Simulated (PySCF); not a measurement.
AuOBr: single-point calculation

The run: single-point calculation of AuOBr, multiplicity 3. Method and program: UKS-based B3LYP, Au def2-SVP with ECP60, O def2-SVP, Br def2-SVP; non-relativistic Hamiltonian with a scalar-relativistic core potential; density fitting (PySCF 2.14.0).

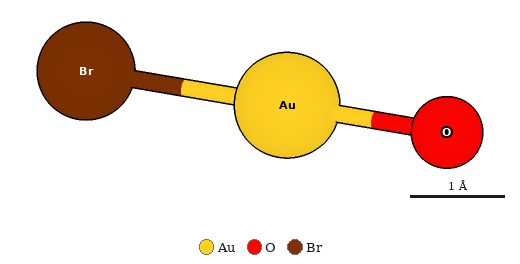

**Figure 1.** The input geometry (ball-and-stick view, seen at a tilt). Sticks mark near contacts. Bond lengths as drawn: Au–Br 2.36 Å and Au–O 1.88 Å.

**Input**
```python
from pyscf import gto, scf, dft
mol = gto.M(atom='''
Au     0.000000     0.000000    -0.535510
O      0.000000     0.000000    -2.412843
Br    -0.000000    -0.000000     1.825003''',
    basis={'Au': 'def2-SVP', 'O': 'def2-SVP', 'Br': 'def2-SVP'},
    ecp={'Au': 'def2-SVP'},
    charge=0, spin=2)
mf = dft.UKS(mol, xc='B3LYP')
mf.grids.atom_grid = (50, 194)
aux = {'Au': 'def2-universal-JKFIT', 'O': 'def2-universal-JKFIT', 'Br': 'def2-universal-JKFIT'}
mf = mf.density_fit(auxbasis=aux)
mf.conv_tol = 1e-08
mf.diis_space = 10
mf.max_cycle = 60
mf.init_guess = 'minao'
mf.verbose = 4
mf.kernel()
```

The script is an equivalent of the set-up of the self-consistent field. The run itself was carried out by a driver, which started from the orbitals of the step before it where there was one and computed the further properties.

Run on 2 threads of Intel Xeon @ 2.50GHz (Skylake/Cascade Lake), 64 GiB of memory available, shared host.

Launch command:
```bash
OMP_NUM_THREADS=2 python axn.py task.json out
```

**The program's output**
```
init E= -2772.01185610693
  alpha nocc = 32  HOMO = -0.634937407547166  LUMO = -0.519876124279059
  beta  nocc = 30  HOMO = -0.747252567159347  LUMO = -0.634937407547169
cycle= 1 E= -2782.5176009291  delta_E= -10.5  |g|= 1.79  |ddm|= 7.21
  alpha nocc = 32  HOMO = 0.0794082689641505  LUMO = 0.102731847853409
  beta  nocc = 30  HOMO = 0.00794289080339015  LUMO = 0.0550611328486717
cycle= 2 E= -2730.99905911961  delta_E= 51.5  |g|= 7.68  |ddm|= 11.1
  alpha nocc = 32  HOMO = -0.00931264797827741  LUMO = 0.0616479691018947
  beta  nocc = 30  HOMO = -0.0782616934178311  LUMO = -0.00518223896081432
  HOMO = -0.00931264797828  LUMO = -0.00518223896081  gap/eV = 0.11239
cycle= 3 E= -2781.25926939106  delta_E= -50.3  |g|= 2.43  |ddm|= 10.1
  alpha nocc = 32  HOMO = -0.176295853140512  LUMO = 0.0032243017714218
  beta  nocc = 30  HOMO = -0.173774188954288  LUMO = -0.171884657440595
  HOMO = -0.173774188954  LUMO = -0.171884657441  gap/eV = 0.05142
cycle= 4 E= -2783.19080007249  delta_E= -1.93  |g|= 1.74  |ddm|= 2.71
  alpha nocc = 32  HOMO = -0.202720143303536  LUMO = -0.0354513011853856
  beta  nocc = 30  HOMO = -0.263183720660029  LUMO = -0.168536491011907
  HOMO = -0.202720143304  LUMO = -0.168536491012  gap/eV = 0.93018
cycle= 5 E= -2784.20003656352  delta_E= -1.01  |g|= 1.02  |ddm|= 1.91
  alpha nocc = 32  HOMO = -0.277804871953784  LUMO = -0.00878295019631303
  beta  nocc = 30  HOMO = -0.271148229724937  LUMO = -0.175842322070623
  HOMO = -0.271148229725  LUMO = -0.175842322071  gap/eV = 2.59341
cycle= 6 E= -2784.69445432398  delta_E= -0.494  |g|= 0.36  |ddm|= 0.875
  alpha nocc = 32  HOMO = -0.319719154608223  LUMO = -0.036863480614912
  beta  nocc = 30  HOMO = -0.313676108142851  LUMO = -0.210996828870157
  HOMO = -0.313676108143  LUMO = -0.21099682887  gap/eV = 2.79405
cycle= 7 E= -2784.73574457178  delta_E= -0.0413  |g|= 0.199  |ddm|= 0.318
  alpha nocc = 32  HOMO = -0.305784110741482  LUMO = -0.0300843285900562
  beta  nocc = 30  HOMO = -0.307157645024189  LUMO = -0.208032323607072
  HOMO = -0.305784110741  LUMO = -0.208032323607  gap/eV = 2.65996
cycle= 8 E= -2784.75417423967  delta_E= -0.0184  |g|= 0.0136  |ddm|= 0.19
  alpha nocc = 32  HOMO = -0.301335724821779  LUMO = -0.0281237756895776
  beta  nocc = 30  HOMO = -0.30283224315142  LUMO = -0.203840843046965
  HOMO = -0.301335724822  LUMO = -0.203840843047  gap/eV = 2.65297
cycle= 9 E= -2784.75402994529  delta_E= 0.000144  |g|= 0.0204  |ddm|= 0.0349
  alpha nocc = 32  HOMO = -0.303508012443438  LUMO = -0.0283212394934193
  beta  nocc = 30  HOMO = -0.304249079606468  LUMO = -0.203332773683069
  HOMO = -0.303508012443  LUMO = -0.203332773683  gap/eV = 2.72591
cycle= 10 E= -2784.7542850196  delta_E= -0.000255  |g|= 0.00273  |ddm|= 0.0209
  alpha nocc = 32  HOMO = -0.303654630266942  LUMO = -0.0281905356937261
  beta  nocc = 30  HOMO = -0.304182496759914  LUMO = -0.202999258466649
  HOMO = -0.303654630267  LUMO = -0.202999258467  gap/eV = 2.73897
cycle= 11 E= -2784.75429038469  delta_E= -5.37e-06  |g|= 0.000791  |ddm|= 0.00472
  alpha nocc = 32  HOMO = -0.303608837875759  LUMO = -0.0281248557136713
  beta  nocc = 30  HOMO = -0.304144548854248  LUMO = -0.202940777235115
  HOMO = -0.303608837876  LUMO = -0.202940777235  gap/eV = 2.73932
cycle= 12 E= -2784.75429054196  delta_E= -1.57e-07  |g|= 0.000541  |ddm|= 0.000779
  alpha nocc = 32  HOMO = -0.303567737606608  LUMO = -0.028121535486322
  beta  nocc = 30  HOMO = -0.304126196539752  LUMO = -0.202968815157951
  HOMO = -0.303567737607  LUMO = -0.202968815158  gap/eV = 2.73744
cycle= 13 E= -2784.75429069964  delta_E= -1.58e-07  |g|= 5.83e-05  |ddm|= 0.000544
  alpha nocc = 32  HOMO = -0.303563595221649  LUMO = -0.0281225106558157
  beta  nocc = 30  HOMO = -0.304127283015518  LUMO = -0.2029753950629
  HOMO = -0.303563595222  LUMO = -0.202975395063  gap/eV = 2.73714
cycle= 14 E= -2784.75429070144  delta_E= -1.81e-09  |g|= 2.01e-05  |ddm|= 9.96e-05
  alpha nocc = 32  HOMO = -0.303567343090533  LUMO = -0.0281223586518617
  beta  nocc = 30  HOMO = -0.304129075115381  LUMO = -0.202969981601016
  HOMO = -0.303567343091  LUMO = -0.202969981601  gap/eV = 2.73739
```

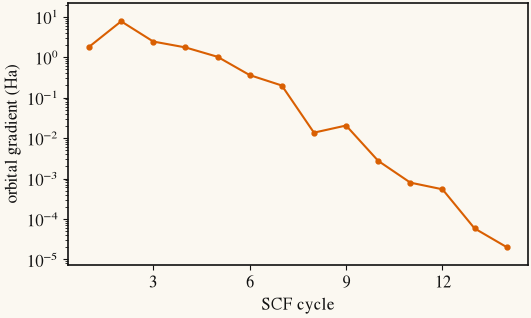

**Figure 2.** Convergence of the self-consistent field: orbital gradient against the SCF cycle. The residual comes down, with one marked jump up, by a factor of about 4, at step 2.

```
Extra cycle  E= -2784.75429069825  delta_E= 3.19e-09  |g|= 8.27e-05  |ddm|= 9.28e-05
converged SCF energy = -2784.75429069825  <S^2> = 2.0143968  2S+1 = 3.0095826
```

**Key numbers**

| quantity | value |
| --- | --- |
| outcome | converged |
| SCF energy | −2784.754291 hartree |
| wall time | 14 s (CPU time 30 s) |
| peak memory | 0.35 GiB |
